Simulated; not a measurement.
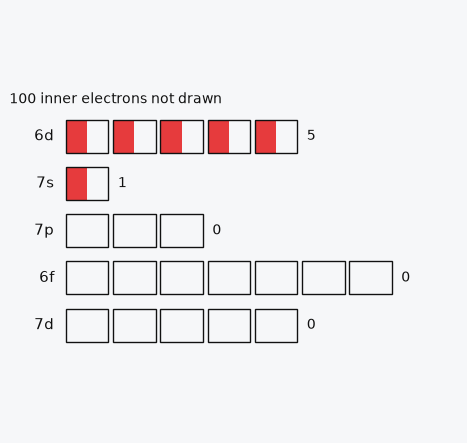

Fig. 1: The outer shells as the input fills them: a box for each of the 2l + 1 orbitals, shaded by the share of the shell that is filled, with the electron count at the right.

# Run report: Hs²⁺, atomic calculation

Hs²⁺ (Z = 108, 106 electrons) in the configuration [Rn] 5f14 6d5 7s1. It sits in a hard spherical wall of radius 20 bohr. Computed at this level: scalar-relativistic Kohn-Sham, r2SCAN, spin-unpolarised, spherical densities, finite nucleus (the in-house radial solver).

**Results in brief**

- outcome: converged
- total energy: −42529.4316 hartree
- kinetic energy: 54627.1881 hartree
- electron–nucleus energy: −111782.6518 hartree
- Hartree energy: 15261.4615 hartree
- exchange–correlation energy: −635.429348 hartree
- radius at density 0.001 e/bohr³: 3.98 bohr
- pressure on the wall: 2.20×10⁻¹⁶ GPa
- SCF iterations: 11
- hardware: 1 CPU thread, shared host

**The input**
```
Z 108
configuration [Rn] 5f14 6d5 7s1 7p0 6f0 7d0
relativity scalar-relativistic
functional r2scan,r2scan
spin unpolarised
nucleus finite rms 5.9666 fm
wall 20 bohr
c 137.035999084
```

Energies in input and log are in hartree, lengths in bohr (the nuclear radius in fm).

**The program's output**
```
1s      1   2.0000       -6406.17390540
2s      1   2.0000       -1283.11729672
2p      1   6.0000        -988.66119619
3s      1   2.0000        -341.38004648
3p      1   6.0000        -262.17615030
3d      1  10.0000        -210.11768230
4s      1   2.0000         -96.13749497
4p      1   6.0000         -70.41412159
4d      1  10.0000         -50.49264860
4f      1  14.0000         -31.45831048
5s      1   2.0000         -24.40325449
5p      1   6.0000         -16.01069372
5d      1  10.0000          -8.88694146
5f      1  14.0000          -2.32532322
6s      1   2.0000          -4.62485442
6p      1   6.0000          -2.48705941
6d      1   5.0000          -0.84983547
7s      1   1.0000          -0.87276152
7p      1   0.0000          -0.49414608
6f      1   0.0000          -0.15100814
7d      1   0.0000          -0.22509415
Etot -42529.431594106296
Ekin 54627.188056669176
Encl -111782.65175758957
Eh 15261.461454496726
Exc -635.429347682625
err 3.5138071285829333e-06
it 11
```

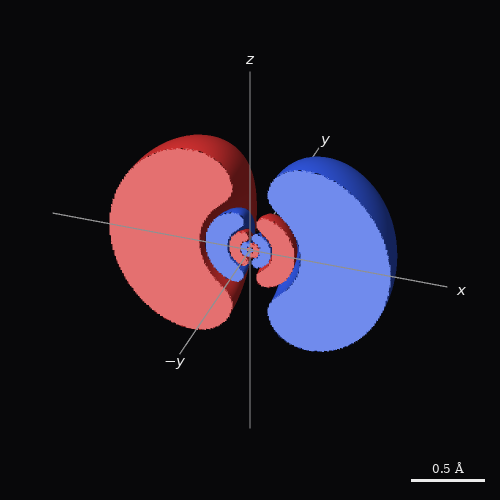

Fig. 2: The 6p(x) orbital. The surface of constant |ψ| that holds about 85 % of the electron is drawn, blue where ψ is positive and red where it is negative, with the half in front of the xz plane cut away and the cut face painted. The radial function comes from the spherical calculation and is multiplied by a real spherical harmonic; the overall sign is chosen so that the largest lobe of P(r) is positive; at the scalar-relativistic level it is the large component. It has the nodal plane yz and 4 radial nodes, at r = 0.0477, 0.135, 0.304 and 0.659 bohr; only the outer 3 can be made out at this scale. The outermost maximum of P² lies at 1.16 bohr, ⟨r⟩ = 1.29 bohr, 90 % of the charge lies within 1.85 bohr, and the eigenvalue is −67.7 eV, with 6 electrons in the shell.

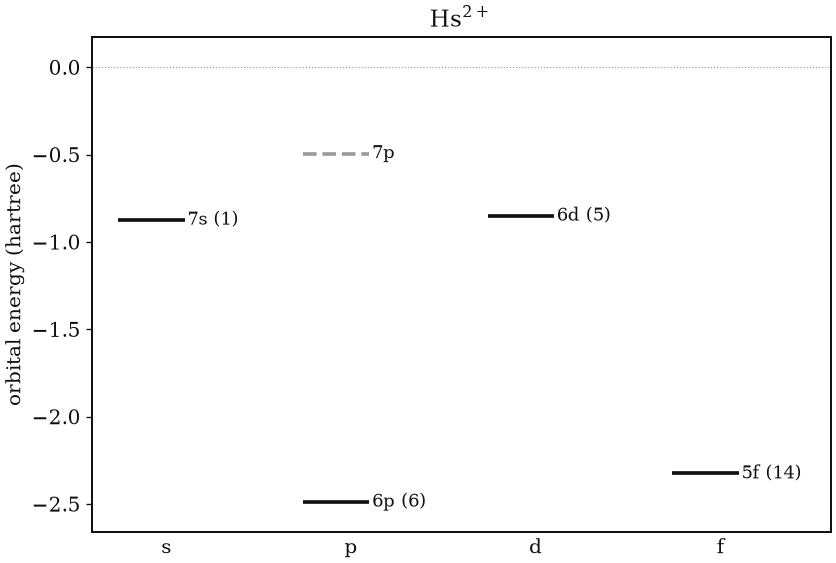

Fig. 3: The outer levels are drawn by angular momentum (occupations in brackets, empty levels dashed). The highest occupied level is 6d at −0.850 hartree. From the top down the occupied levels run 6d (−0.850 hartree), 7s (−0.873 hartree), 5f (−2.33 hartree), 6p (−2.49 hartree). The lowest empty level drawn is 7p at −0.494 hartree.

Cost: the run behind this took 0.15 s of wall time on one thread (processor not recorded).
